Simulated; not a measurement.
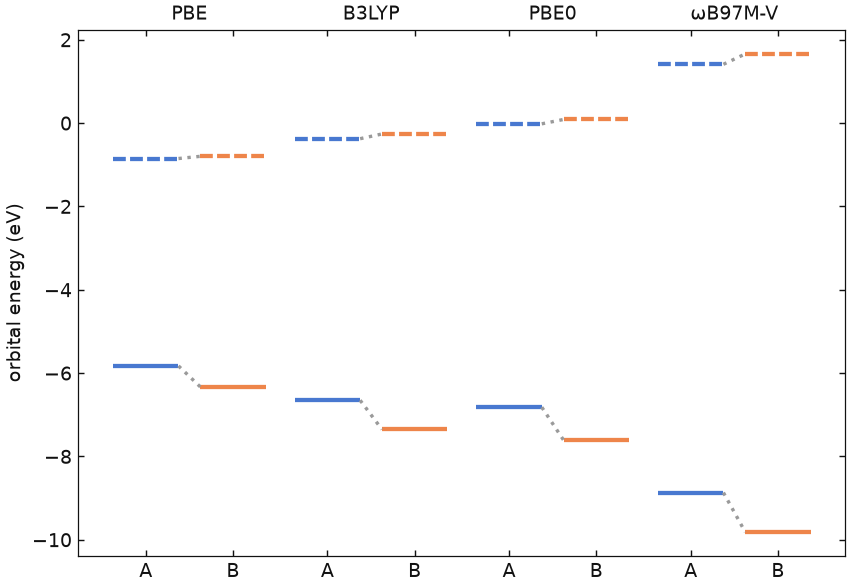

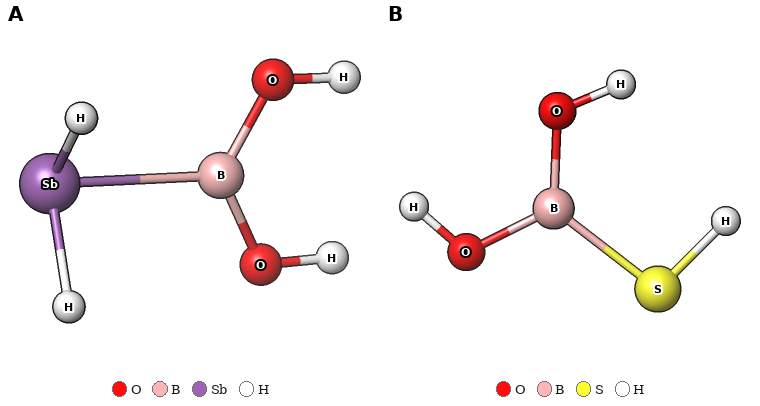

One change: A, BSbH₄O₂ (SMILES O[B](O)[SbH2]), becomes B, BH₃SO₂ (SMILES OB(O)S). SbH₂ on B is replaced by SH. HOMO (solid) and LUMO (dashed) computed in def2-TZVPP at PBE0-D4/def2-TZVP geometries, both minima by their frequencies, gas phase. Empty levels above zero depend strongly on the basis.

**What does the change do to HOMO and LUMO?**

PBE: the HOMO falls by 0.50 eV, the LUMO rises by 0.05 eV, and the separation goes from 4.98 to 5.53 eV. B3LYP: the HOMO falls by 0.70 eV, the LUMO rises by 0.11 eV, and the separation goes from 6.28 to 7.09 eV. PBE0: the HOMO falls by 0.79 eV, the LUMO rises by 0.10 eV, and the separation goes from 6.80 to 7.70 eV. ωB97M-V: the HOMO falls by 0.95 eV, the LUMO rises by 0.25 eV, and the separation goes from 10.28 to 11.47 eV.

**Do the functionals agree on the effect?**

They agree on the direction for both levels; the HOMO shift lies between −0.95 and −0.50 eV and the LUMO shift between 0.05 and 0.25 eV, while the separations themselves differ by up to 5.9 eV between functionals.

Known limits of this run: core potentials past krypton; spin-orbit coupling is left out, and with Sb it can shift these values.
